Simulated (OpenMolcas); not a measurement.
# CH4ClGeO (SMILES [CH3][Ge]([OH])[Cl]): a chain of runs, part 3 of 4

OpenMolcas 26.06. The steps go on from the part before.

### Step 5. An energy scan at SC-NEVPT2(3,3)/ANO-R1 (sfX2C, RICD fitting, pt2 variant SC-NEVPT2) (run 4)

step4.inp reads:

```
>>> COPY $CurrDir/step2.RasOrb $Project.RasOrb
>>> ForEach K in (1, 2, 3, 4, 5, 6, 7, 8, 9)

&GATEWAY
 Coord = $CurrDir/point$K.xyz
 Basis = ANO-R1
 Group = NoSym
 RICD

&SEWARD

&RASSCF
 FileOrb = $Project.RasOrb
 Spin = 2
 Nactel = 3 0 0
 Inactive = 32
 Ras2 = 3
 OrbListing = Nothing
 OrbAppear = Compact

&CASPT2
 SC-NEVPT2
 Frozen = 16
>>> EndDo
```

Run with:

```bash
$ export MOLCAS_MEM=1860
$ pymolcas step4.inp > step4.log
```

Standard output:

```text
--- Start Module: gateway ---

                                              &GATEWAY

                       available to each process: 1.9 GB of memory, 1 thread

++    Symmetry information:
      ---------------------

                    Character Table for C1

                             E
                    a        1  x, y, xy, Rz, z, xz, Ry, yz, Rx, I
--

++    Basis set information:
      ----------------------

      Basis set label: C.ANO-R...3S2P1D.

      Electronic valence basis set:
      ------------------
      Associated Effective Charge   6.000000 au
      Associated Actual Charge      6.000000 au
      Nuclear Model: Finite nucleus - Gaussian distribution
        Gaussian exponent, Xi/bohr**(-2):  6.80775E+08

      Shell  nPrim  nBasis  Cartesian Spherical Contaminant
         s      12       3        X
         p       7       2        X
         d       3       1                 X

      Basis set label: GE.ANO-R...5S4P3D1F.

      Electronic valence basis set:
      ------------------
      Associated Effective Charge  32.000000 au
      Associated Actual Charge     32.000000 au
      Nuclear Model: Finite nucleus - Gaussian distribution
        Gaussian exponent, Xi/bohr**(-2):  2.52356E+08

      Shell  nPrim  nBasis  Cartesian Spherical Contaminant
         s      20       5        X
         p      15       4        X
         d       9       3                 X
         f       6       1                 X

      Basis set label: O.ANO-R...3S2P1D.

      Electronic valence basis set:
      ------------------
      Associated Effective Charge   8.000000 au
      Associated Actual Charge      8.000000 au
      Nuclear Model: Finite nucleus - Gaussian distribution
        Gaussian exponent, Xi/bohr**(-2):  5.86314E+08

      Shell  nPrim  nBasis  Cartesian Spherical Contaminant
         s      13       3        X
         p       8       2        X
         d       4       1                 X

      Basis set label: CL.ANO-R...4S3P1D.

      Electronic valence basis set:
      ------------------
      Associated Effective Charge  17.000000 au
      Associated Actual Charge     17.000000 au
      Nuclear Model: Finite nucleus - Gaussian distribution
        Gaussian exponent, Xi/bohr**(-2):  3.84638E+08

      Shell  nPrim  nBasis  Cartesian Spherical Contaminant
         s      17       4        X
         p      11       3        X
         d       7       1                 X

      Basis set label: H.ANO-R...2S1P.

      Electronic valence basis set:
      ------------------
      Associated Effective Charge   1.000000 au
      Associated Actual Charge      1.000000 au
      Nuclear Model: Finite nucleus - Gaussian distribution
        Gaussian exponent, Xi/bohr**(-2):  2.12482E+09

      Shell  nPrim  nBasis  Cartesian Spherical Contaminant
         s       7       2        X
         p       4       1        X
--

++    Molecular structure info:
      -------------------------

                    ************************************************
                    **** Cartesian Coordinates / bohr, angstrom ****
                    ************************************************

     Center  Label                x              y              z                     x              y              z
        1      C1               0.391829       2.154613       0.027805              0.207347       1.140172       0.014714
        2      GE2             -0.990506      -1.225351       0.629872             -0.524153      -0.648428       0.333314
        3      O3               1.350398      -2.843282       1.662959              0.714600      -1.504600       0.880000
[... 4 lines of this table left out ...]
        8      H8               1.104734      -4.635876       1.506301              0.584600      -2.453200       0.797100

                    ***************************************
                    *    InterNuclear Distances / bohr    *
                    ***************************************

               1 C1            2 GE2           3 O3            4 CL4           5 H5            6 H6
    1 C1       0.000000
    2 GE2      3.701012        0.000000
    3 O3       5.345235        3.027342        0.000000
    4 CL4      6.377077        4.127653        5.785894        0.000000
    5 H5       2.059217        4.790253        5.796060        8.178520        0.000000
    6 H6       2.062752        4.739370        5.651916        6.540596        3.377148        0.000000
    7 H7       2.057246        4.807659        7.097379        6.705734        3.376953        3.380049
    8 H8       6.986052        4.097540        1.816119        5.785606        7.585404        7.196030

               7 H7            8 H8
    7 H7       0.000000
    8 H8       8.601278        0.000000

                    *******************************************
                    *    InterNuclear Distances / angstrom    *
                    *******************************************

               1 C1            2 GE2           3 O3            4 CL4           5 H5            6 H6
    1 C1       0.000000
    2 GE2      1.958491        0.000000
    3 O3       2.828576        1.602000        0.000000
    4 CL4      3.374604        2.184260        3.061763        0.000000
    5 H5       1.089691        2.534893        3.067143        4.327887        0.000000
    6 H6       1.091562        2.507966        2.990865        3.461134        1.787110        0.000000
    7 H7       1.088647        2.544104        3.755771        3.548522        1.787006        1.788645
    8 H8       3.696859        2.168325        0.961049        3.061611        4.014023        3.807975

[... 139 lines left out ...]
                                         RASSCF iterations: Energy and convergence statistics
[... 23 lines left out ...]
      conf/sym  111     Coeff  Weight
[... 24 lines left out ...]
      Final state energy(ies):
[... 113 lines left out ...]
      Spin density orbitals for root   1 are written to the SPDORB.1 file
[... 93 lines left out ...]
      Reference energy:       -2673.2917548924
[... 16 lines left out ...]
      Total energy:           -2674.2099026559
[... 310 lines left out ...]
      Convergence after 20 iterations
[... 16 lines left out ...]
      Natural orbitals and occupation numbers for root  1
[... 23 lines left out ...]
::    RASSCF root number  1 Total energy:  -2673.31178971
[... 122 lines left out ...]
 ###    WARNING: User changed nr of frozen orbitals.                         ###
[... 84 lines left out ...]
      Total energy:           -2674.2299737740
[... 15 lines left out ...]
      Reference weight:           0.81801
[... 316 lines left out ...]
      Note: transformation to natural orbitals
[... 13 lines left out ...]
      *                                                    Final results                                                     *
[... 20 lines left out ...]
      Von Neumann Entropy (Root   1) =  0.61814
[... 167 lines left out ...]
      Imaginary shift                            0.00
[... 40 lines left out ...]
      Reference weight:           0.81479
[... 27 lines left out ...]
::    SC-NEVPT2 Root  1     Total energy:  -2674.21669851
[... 305 lines left out ...]
      printout of CI-coefficients larger than  0.05 for root  1
[... 15 lines left out ...]
++    Final optimization conditions:
[... 46 lines left out ...]
      Dipole Moment (debye):
[... 156 lines left out ...]
 Compute H0 matrices for state    1
[... 29 lines left out ...]
  FINAL SC-NEVPT2 RESULT:
[... 236 lines left out ...]
      Nuclear repulsion energy =  331.35637979
[... 90 lines left out ...]
      energy=   -2673.231664
[... 17 lines left out ...]
      RASSCF energy for state  1                  -2673.23166443
[... 123 lines left out ...]
      Natural orbitals for root   1 are written to the RASORB.1 file
[... 92 lines left out ...]
  FINAL PC-NEVPT2 RESULT:
[... 15 lines left out ...]
      Reference energy:       -2673.2316644324
[... 302 lines left out ...]
                                         RASSCF iterations: Energy and convergence statistics
[... 23 lines left out ...]
      conf/sym  111     Coeff  Weight
[... 24 lines left out ...]
      Final state energy(ies):
[... 116 lines left out ...]
      Spin density orbitals for root   1 are written to the SPDORB.1 file
[... 93 lines left out ...]
      Reference energy:       -2673.2301035584
[... 16 lines left out ...]
      Total energy:           -2674.1157052046
[... 310 lines left out ...]
      Convergence after 27 iterations
[... 16 lines left out ...]
      Natural orbitals and occupation numbers for root  1
[... 23 lines left out ...]
::    RASSCF root number  1 Total energy:  -2673.23064079
[... 125 lines left out ...]
 ###    WARNING: User changed nr of frozen orbitals.                         ###
[... 84 lines left out ...]
      Total energy:           -2674.1139065816
[... 15 lines left out ...]
      Reference weight:           0.82432
[... 316 lines left out ...]
      Note: transformation to natural orbitals
[... 12 lines left out ...]
      *                                                    Final results                                                     *
[... 20 lines left out ...]
      Von Neumann Entropy (Root   1) =  0.70135
[... 170 lines left out ...]
      Imaginary shift                            0.00
[... 40 lines left out ...]
      Reference weight:           0.82433
[... 27 lines left out ...]
::    SC-NEVPT2 Root  1     Total energy:  -2674.11243849
[... 305 lines left out ...]
      printout of CI-coefficients larger than  0.05 for root  1
[... 12 lines left out ...]
++    Final optimization conditions:
[... 46 lines left out ...]
      Dipole Moment (debye):
[... 41 lines left out ...]
      Total       -0.9682   0.5659  -0.4518  -0.3304   0.2471   0.2415   0.2437   0.4522
--

      Natural Bond Order analysis for root number:  1

++    Natural Bond Order analysis
      ---------------------------
      Based on LoProp computed density
      -------------------------------------------------------------------------------------
      Atom A       Atom B       Bond Order
        C1           GE2            0.783
      -------------------------------------------------------------------------------------
      NBO located      1.567 electrons involved in    1 bonds.
      NBO located      0.991 non-bonded electrons on atom C1
      NBO located      1.015 non-bonded electrons on atom GE2
      NBO located      0.998 non-bonded electrons on atom GE2
      NBO located      0.999 non-bonded electrons on atom GE2
      NBO located      0.999 non-bonded electrons on atom GE2
      NBO located      0.999 non-bonded electrons on atom GE2
      NBO located      0.999 non-bonded electrons on atom GE2
      NBO located      1.000 non-bonded electrons on atom GE2
      NBO located      1.000 non-bonded electrons on atom GE2
      NBO located      1.000 non-bonded electrons on atom GE2
      NBO located      1.000 non-bonded electrons on atom GE2
      NBO located      1.000 non-bonded electrons on atom GE2
      NBO located      1.000 non-bonded electrons on atom GE2
      NBO located      1.000 non-bonded electrons on atom GE2
      NBO located      1.000 non-bonded electrons on atom GE2
      NBO located      0.999 non-bonded electrons on atom O3
      NBO located      1.014 non-bonded electrons on atom CL4
      NBO located      0.999 non-bonded electrons on atom CL4
      NBO located      1.000 non-bonded electrons on atom CL4
      NBO located      1.000 non-bonded electrons on atom CL4
      NBO located      1.000 non-bonded electrons on atom CL4
      NBO located      1.000 non-bonded electrons on atom CL4
      The remaining   12.063 electrons are to be considered as diffuse
--

--

      Average orbitals are written to the RASORB file
      Natural orbitals for root   1 are written to the RASORB.1 file
      Spin density orbitals for root   1 are written to the SPDORB.1 file

--- Stop Module: rasscf /rc=_RC_ALL_IS_WELL_ ---
--- Module rasscf spent 3 seconds ---

--- Start Module: caspt2 ---

                                              &CASPT2

                       available to each process: 1.9 GB of memory, 1 thread

 ###############################################################################
 ###    WARNING: User changed nr of frozen orbitals.                         ###
 ###############################################################################

++    Wave function specifications:
      -----------------------------

      Number of closed shell electrons          32
      Number of electrons in active shells       3
      Max number of holes in RAS1 space          0
      Max number of electrons in RAS3 space      0
      Number of inactive orbitals               16
      Number of active orbitals                  3
      Number of secondary orbitals              70
      Spin quantum number                      0.5
      State symmetry                             1
      Number of CSFs                             8
      Number of CASSCF root(s) available         1
      NEVPT2 state passed to geometry opt.       1
      A file JOBMIX will be created
      This is a CASSCF or RASSCF reference function
--

++    Orbital specifications:
      -----------------------

      Symmetry species                           1
                                                 a
      Frozen orbitals                           16
      Inactive orbitals                         16
      Active orbitals                            3
      Secondary orbitals                        70
      Deleted orbitals                           0
      Number of basis functions                105
--

++    NEVPT2 specifications:
      ----------------------

      Type of calculation                        SS-NEVPT2
      Internal contraction for energies          partially and strongly contracted
                                                 (PC-NEVPT2 and SC-NEVPT2)
      Denominator threshold for SC-NEVPT2        1.00E-09
      Fock operator                              state-specific
      0th-order Hamiltonian                      DYALL
      IPEA shift                                 0.00
      Real shift                                 0.00
      Imaginary shift                            0.00
      The input orbitals will be transformed to quasi-canonical
--

--------------------------------------------------------------------------------
 Estimated memory requirements:
  POLY3 :                   250248
  RHS:                      957604
  SIGMA :                   925920
  PRPCTL:                        0
 Available workspace:    232483118

++ NEVPT2 computation for group   1

********************************************************************************
 Multi-State initialization phase begins for group   1
--------------------------------------------------------------------------------
********************************************************************************
 Compute H0 matrices for state    1
--------------------------------------------------------------------------------
--------------------------------------------------------------------------------
 H0 matrices have been computed.

********************************************************************************
  NEVPT2 EQUATION SOLUTION
--------------------------------------------------------------------------------

  Total nr of NEVPT2 parameters:
   Before reduction:      962533
   After  reduction:      947522

 Variance of |WF0>:       6.4936162385
-----------------------------------------------------------------------------------------------------------------------------

  FINAL PC-NEVPT2 RESULT:

      Reference energy:       -2673.2293827382
      E2 (Non-variational):      -0.8818118334
      E2 (Variational):          -0.8818118334
      Total energy:           -2674.1111945716
      Residual norm:              0.0000000000
      Reference weight:           0.82436

      Contributions to the PC-NEVPT2 correlation energy
      Active & Virtual Only:         -0.0071398631
      One Inactive Excited:          -0.0911754251
      Two Inactive Excited:          -0.7834965453

  FINAL SC-NEVPT2 RESULT:

      Reference energy:       -2673.2293827382
      E2 (Non-variational):      -0.8817937139
      E2 (Variational):          -0.8817937139
      Total energy:           -2674.1111764521
      Residual norm:              0.0000000000
      Reference weight:           0.82439

      Contributions to the SC-NEVPT2 correlation energy
      Active & Virtual only:         -0.0071399142
      One Inactive Excited:          -0.0911579322
      Two Inactive Excited:          -0.7834958675

   (Skip denominator check etc. with SC-NEVPT2 wavefunction)

   (Skipping property calculation,
    use PROP keyword to activate)
--

  Total SC-NEVPT2 energies:
::    SC-NEVPT2 Root  1     Total energy:  -2674.11117645

  A NEW JOBIPH FILE NAMED 'JOBMIX' IS PREPARED.
********************************************************************************
--- Stop Module: caspt2 /rc=_RC_ALL_IS_WELL_ ---

>>> END FOREACH

.##################.
.# Happy landing! #.
.##################.

    Timing: Wall=113.69 User=106.44 System=7.10
```

It took 1.9 min on 1 thread of Intel Xeon 6975P-C (Granite Rapids), shared host; peak memory 0.16 GiB.

The scan, from its lowest point:

| O3–Ge2 (Å) | energy (kJ/mol) |
| --- | --- |
| 1.602 | 49.8 |
| 1.780 | 0.0 |
| 1.958 | 31.9 |
| 2.225 | 128.1 |
| 2.580 | 253.2 |
| 3.025 | 297.1 |
| 3.559 | 301.9 |
| 4.271 | 305.7 |
| 5.339 | 309.0 |

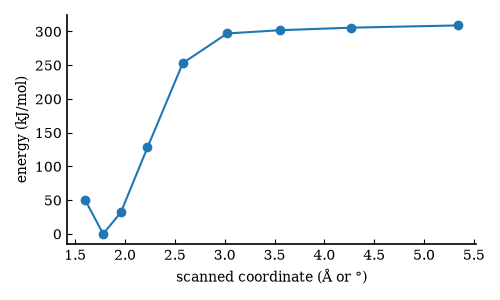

Energy along the scan.

[end of part 3 of 4]
